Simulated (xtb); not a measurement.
# C₃H₉B: single-point calculation

C₃H₉B (BH2(nPr)), multiplicity 3, SMILES [H]B([H])CCC, computed with GFN1-xTB, ALPB solvent hexadecane (xtb 6.7.1).

The geometry comes from this level: GFN2-xTB.

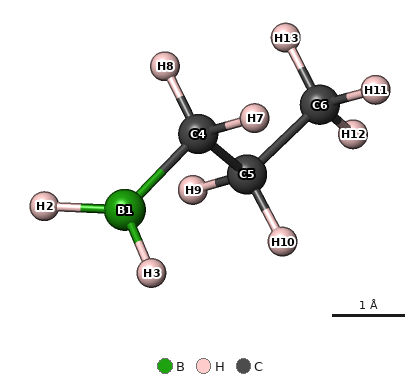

Fig. 1: The input geometry (ball-and-stick view, seen at a tilt; atoms are numbered from 1 in the order of the input). Bond lengths as drawn: B–C 1.57 Å, B–H 1.17 Å, C–C 1.52 to 1.54 Å and C–H 1.09 Å.

### The input (geo.gen)
```
13 C
 B H C
   1  1      1.01130000      1.69951000      0.74912000
   2  2      2.18036000      1.71955000      0.76947000
   3  2      0.42349000      2.70382000      0.62857000
   4  3      0.23080000      0.33503000      0.80754000
   5  3     -0.08858000     -0.11635000     -0.63318000
   6  3     -0.85618000     -1.43275000     -0.65209000
   7  2     -0.71985000      0.42072000      1.33836000
   8  2      0.79888000     -0.46496000      1.28604000
   9  2      0.84363000     -0.23194000     -1.19040000
  10  2     -0.67834000      0.65554000     -1.13209000
  11  2     -1.80216000     -1.33166000     -0.12422000
  12  2     -1.06489000     -1.73703000     -1.67585000
  13  2     -0.27847000     -2.21948000     -0.17128000
```

Launched with:
```bash
xtb geo.gen --gfn 1 --pop --alpb hexadecane -u 2 --scc > geo.out
```

### Log
```
* xtb version 6.7.1
   ID    Z sym.   atoms
    1    5 B      1
    2    1 H      2, 3, 7-13
    3    6 C      4-6

           -------------------------------------------------
          |                Calculation Setup                |
           -------------------------------------------------

          program call               : xtb geo.gen --gfn 1 --pop --alpb hexadecane -u 2 --scc
          coordinate file            : geo.gen
          omp threads                :                     1

           -------------------------------------------------
          |                 G F N 1 - x T B                 |
           -------------------------------------------------

      * Hamiltonian:
        H0-scaling (s, p, d)           1.850000    2.250000    2.000000
        zeta-weighting                 0.000000
      * Dispersion:
        s8                             2.400000
        a1                             0.630000
        a2                             5.000000
        s9                             0.000000
      * Repulsion:
        kExp                           1.500000
        rExp                           1.000000
      * Coulomb:
        alpha                          2.000000
        third order                    atomic
        anisotropic                    false
      * Halogen bond correction:
        rad-scale                      1.300000
        damping                        0.440000

      * Solvation model:               ALPB
        Solvent                        hexadecane
        Parameter file                 internal GFN1-xTB/ALPB
        Dielectric constant                1.8800E+00
        Reference state                gsolv [1 M gas/solution]
        Free energy shift                  4.2243E-03 Eh       2.6508E+00 kcal/mol
        Temperature                        2.9815E+02 K
        Density                            6.6000E-01 kg/L
        Solvent mass                       8.6180E+01 g/mol
        Interaction kernel             P16
        Born radius scaling (c1)           1.4378E+00
        Born radii integrator          GBOBC
        Born offset                        0.0000E+00 a0       0.0000E+00 AA
        H-bond correction              false
        Ion screening                  false
        Surface tension                    1.0000E-05 Eh       1.5569E+01 dyn/cm
        Grid points                               230 per atom

          ...................................................
          :                      SETUP                      :
          :.................................................:
          :  # basis functions                  34          :
          :  # atomic orbitals                  34          :
          :  # shells                           26          :
          :  # electrons                        24          :
          :  # halogen bonds                     0          :
          :  max. iterations                   250          :
          :  Hamiltonian                  GFN1-xTB          :
          :  restarted?                      false          :
          :  GBSA solvation                   true          :
          :  PC potential                    false          :
          :  electronic temp.          300.0000000     K    :
          :  accuracy                    1.0000000          :
          :  -> integral cutoff          0.2500000E+02      :
          :  -> integral neglect         0.1000000E-07      :
          :  -> SCF convergence          0.1000000E-05 Eh   :
          :  -> wf. convergence          0.2000000E-04 e    :
          :  Broyden damping             0.4000000          :
          :  net charge                          0          :
          :  unpaired electrons                  2          :
          ...................................................

 iter      E             dE          RMSdq      gap      omega  full diag
   1    -12.5182107 -0.125182E+02  0.798E+00    3.50       0.0  T
   2    -12.5558847 -0.376740E-01  0.522E+00    2.93       1.0  T
   3    -12.5336185  0.222663E-01  0.190E+00    3.89       1.0  T
   4    -12.5683595 -0.347411E-01  0.249E-01    3.48       1.0  T
   5    -12.5660828  0.227675E-02  0.434E-01    3.39       1.0  T
   6    -12.5689553 -0.287254E-02  0.381E-02    3.45       1.0  T
   7    -12.5687454  0.209926E-03  0.112E-01    3.46       1.0  T
   8    -12.5689173 -0.171938E-03  0.548E-02    3.43       1.0  T
   9    -12.5689467 -0.293575E-04  0.351E-02    3.45       1.0  T
  10    -12.5689683 -0.216437E-04  0.144E-03    3.44      19.3  T
  11    -12.5689683  0.291300E-07  0.180E-03    3.44      15.4  T
  12    -12.5689684 -0.546495E-07  0.488E-04    3.44      56.8  T
  13    -12.5689684 -0.426280E-08  0.553E-05    3.44     501.4  T
  14    -12.5689684 -0.562306E-10  0.802E-06    3.44    3460.3  T

   *** convergence criteria satisfied after 14 iterations ***

         #    Occupation            Energy/Eh            Energy/eV
      -------------------------------------------------------------
         1        2.0000           -0.6542027             -17.8018
       ...           ...                  ...                  ...
         7        2.0000           -0.5143245             -13.9955
         8        2.0000           -0.5076985             -13.8152
         9        2.0000           -0.4794077             -13.0453
        10        2.0000           -0.4753828             -12.9358
        11        1.6448           -0.4450032             -12.1092
        12        1.3552           -0.4438703             -12.0783
        13        1.0000           -0.2547413              -6.9319 (HOMO)
        14                         -0.1282402              -3.4896 (LUMO)
        15                         -0.1094145              -2.9773
        16                         -0.0925895              -2.5195
        17                         -0.0920529              -2.5049
        18                         -0.0747155              -2.0331
       ...                                ...                  ...
        34                          0.4919135              13.3856
      -------------------------------------------------------------
                  HL-Gap            0.1265011 Eh            3.4423 eV
             Fermi-level           -0.3179637 Eh           -8.6522 eV

 transition dipole moment (au) for excitation:          12          13
     X       Y       Z
   0.0153  -0.0553  -0.0491  total (au/Debye):    0.076   0.192
 dE (eV)             :    5.146
 oscillator strength :  0.10175E-02

 SCC (total)                   0 d,  0 h,  0 min,  0.010 sec
 SCC setup                      ...        0 min,  0.000 sec (  2.913%)
 Dispersion                     ...        0 min,  0.000 sec (  0.307%)
 classical contributions        ...        0 min,  0.000 sec (  0.120%)
 integral evaluation            ...        0 min,  0.002 sec ( 15.425%)
 iterations                     ...        0 min,  0.003 sec ( 32.831%)
 molecular gradient             ...        0 min,  0.003 sec ( 32.377%)
 printout                       ...        0 min,  0.002 sec ( 15.877%)

         :::::::::::::::::::::::::::::::::::::::::::::::::::::
         ::                     SUMMARY                     ::
         :::::::::::::::::::::::::::::::::::::::::::::::::::::
         :: total energy             -12.389884266909 Eh    ::
         :: w/o Gsasa/hb/shift       -12.386308200694 Eh    ::
         :: gradient norm              0.030856184908 Eh/a0 ::
         :: HOMO-LUMO gap              3.442269478918 eV    ::
         ::.................................................::
         :: SCC energy               -12.568968354736 Eh    ::
         :: -> electrostatic           0.001825650339 Eh    ::
         :: -> Gsolv                  -0.003833504736 Eh    ::
         ::    -> Gelec               -0.000257438522 Eh    ::
         ::    -> Gsasa               -0.007800405430 Eh    ::
         ::    -> Ghb                  0.000000000000 Eh    ::
         ::    -> Gshift               0.004224339215 Eh    ::
         :: repulsion energy           0.182669366590 Eh    ::
         :: dispersion energy         -0.003585278763 Eh    ::
         :: halogen bond corr.         0.000000000000 Eh    ::
         :: add. restraining           0.000000000000 Eh    ::
         :: total charge               0.000000000000 e     ::
         :::::::::::::::::::::::::::::::::::::::::::::::::::::

           -------------------------------------------------
          |                Property Printout                |
           -------------------------------------------------

    * Orbital Energies and Occupations

         #    Occupation            Energy/Eh            Energy/eV
      -------------------------------------------------------------
         1        2.0000           -0.6542027             -17.8018
         2        2.0000           -0.6272336             -17.0679
         3        2.0000           -0.6015878             -16.3700
         4        2.0000           -0.5605875             -15.2544
         5        2.0000           -0.5569880             -15.1564
         6        2.0000           -0.5288708             -14.3913
         7        2.0000           -0.5143245             -13.9955
         8        2.0000           -0.5076985             -13.8152
         9        2.0000           -0.4794077             -13.0453
        10        2.0000           -0.4753828             -12.9358
        11        1.6448           -0.4450032             -12.1092
        12        1.3552           -0.4438703             -12.0783
        13        1.0000           -0.2547413              -6.9319 (HOMO)
        14                         -0.1282402              -3.4896 (LUMO)
        15                         -0.1094145              -2.9773
        16                         -0.0925895              -2.5195
        17                         -0.0920529              -2.5049
        18                         -0.0747155              -2.0331
        19                         -0.0586674              -1.5964
        20                         -0.0544740              -1.4823
        21                         -0.0436352              -1.1874
        22                         -0.0350812              -0.9546
        23                          0.0932059               2.5363
        24                          0.1098239               2.9885
       ...                                ...                  ...
        34                          0.4919135              13.3856
      -------------------------------------------------------------
                  HL-Gap            0.1265011 Eh            3.4423 eV
             Fermi-level           -0.3179637 Eh           -8.6522 eV

  Mulliken/CM5 charges         n(s)   n(p)   n(d)
     1     -0.16942 -0.46791   0.964  2.206  0.000
     2      0.05385  0.16211   0.946  0.000  0.000
     3      0.04260  0.15083   0.957  0.000  0.000
     4     -0.03888 -0.08518   1.061  2.978  0.000
     5     -0.03260 -0.13976   1.039  2.994  0.000
     6     -0.08057 -0.23302   1.010  3.071  0.000
     7      0.04338  0.10298   0.957  0.000  0.000
     8      0.04418  0.10363   0.956  0.000  0.000
     9      0.02036  0.07686   0.980  0.000  0.000
    10      0.02123  0.07777   0.979  0.000  0.000
    11      0.02978  0.08193   0.970  0.000  0.000
    12      0.03645  0.08796   0.964  0.000  0.000
    13      0.02964  0.08180   0.970  0.000  0.000

Wiberg/Mayer (AO) data.
largest (>0.10) Wiberg bond orders for each atom

 ---------------------------------------------------------------------------
     #   Z sym  total        # sym  WBO       # sym  WBO       # sym  WBO
 ---------------------------------------------------------------------------
     1   5      2.531 --     4      0.885     3      0.747     2      0.736
     2   1      0.807 --     1      0.736
     3   1      0.809 --     1      0.747
     4   6      3.771 --     5      0.974     8      0.933     7      0.931
                             1      0.885
     5   6      3.964 --     6      0.983    10      0.976     9      0.975
                             4      0.974
     6   6      3.961 --    11      0.988    13      0.988     5      0.983
                            12      0.977
     7   1      0.989 --     4      0.931
     8   1      0.982 --     4      0.933
     9   1      1.022 --     5      0.975
    10   1      1.020 --     5      0.976
    11   1      1.005 --     6      0.988
    12   1      0.997 --     6      0.977
    13   1      1.005 --     6      0.988
 ---------------------------------------------------------------------------

Topologies differ in total number of bonds
Writing topology from bond orders to xtbtopo.mol

 dipole moment from electron density (au)
     X       Y       Z
  -0.2247  -0.4327  -0.1008  total (Debye):    1.266

           -------------------------------------------------
          | TOTAL ENERGY              -12.389884266909 Eh   |
          | GRADIENT NORM               0.030856184908 Eh/α |
          | HOMO-LUMO GAP               3.442269478918 eV   |
           -------------------------------------------------

------------------------------------------------------------------------
------------------------------------------------------------------------
 total:
 *  cpu-time:     0 d,  0 h,  0 min,  0.016 sec
 * ratio c/w:     1.000 speedup
 SCF:
 *  cpu-time:     0 d,  0 h,  0 min,  0.010 sec
 * ratio c/w:     1.000 speedup
```

### Standard error
```
normal termination of xtb
```

### Results in brief

| quantity | value |
| --- | --- |
| outcome | converged |
| electrons treated | 24 |
| total energy | −12.389884 hartree |
| dispersion energy | −0.003585 hartree |
| solvation energy | −0.003834 hartree |
| basis functions | 34 |
| dipole moment | 1.27 D |
| hardware | 1 thread of Arm Neoverse V1, 24 GiB of memory available, shared host |
| peak memory | 0.073 GiB |
